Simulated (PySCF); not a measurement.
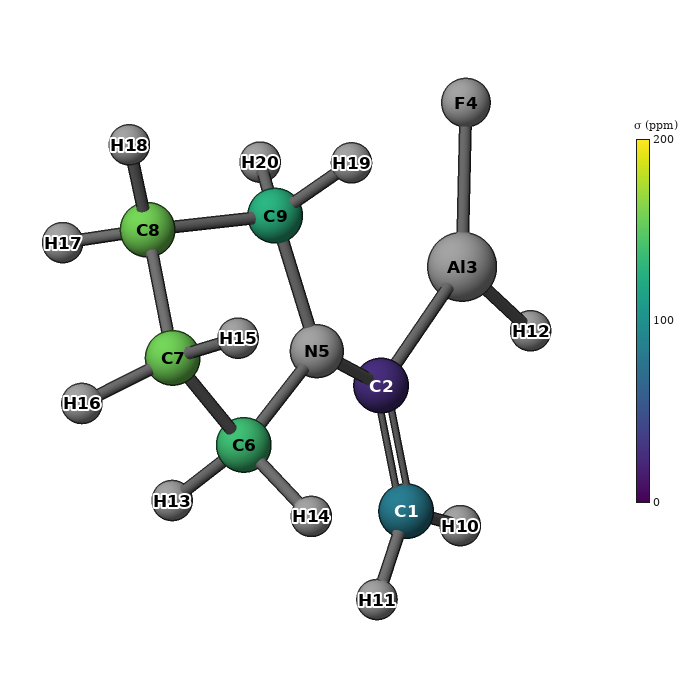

Atoms are coloured by their isotropic NMR shieldings (C only, the others grey). Computed geometry: GFN2-xTB optimisation. No frequency run is at hand to confirm it as a minimum. Properties computed with GIAO PBE0/pcSseg-1 NMR shielding, non-relativistic, gas phase (PySCF 2.14.0).

**Which C atom is the most shielded (lowest chemical shift)?**

C8 (157.7 ppm).

**Which C atom is the least shielded (highest chemical shift)?**

C2 (26.2 ppm).

**How wide is the range of C shifts?**

131.5 ppm.

List the isotropic NMR shieldings of the C atoms.

```csv
atom,σ (ppm)
C1,82.2
C2,26.2
C6,138.0
C7,156.9
C8,157.7
C9,127.1
```

The geometry is semi-empirical. Around Al such bond lengths and angles can be off by a tenth of an ångström or more and by several degrees, and values that hang on the shape move with them.

The PBE0/pcSseg-1 NMR shielding run behind this (20 atoms in its input) took 97 s on one thread of AMD EPYC, with a peak memory of 1 GiB. The host was shared, so the time is rough.
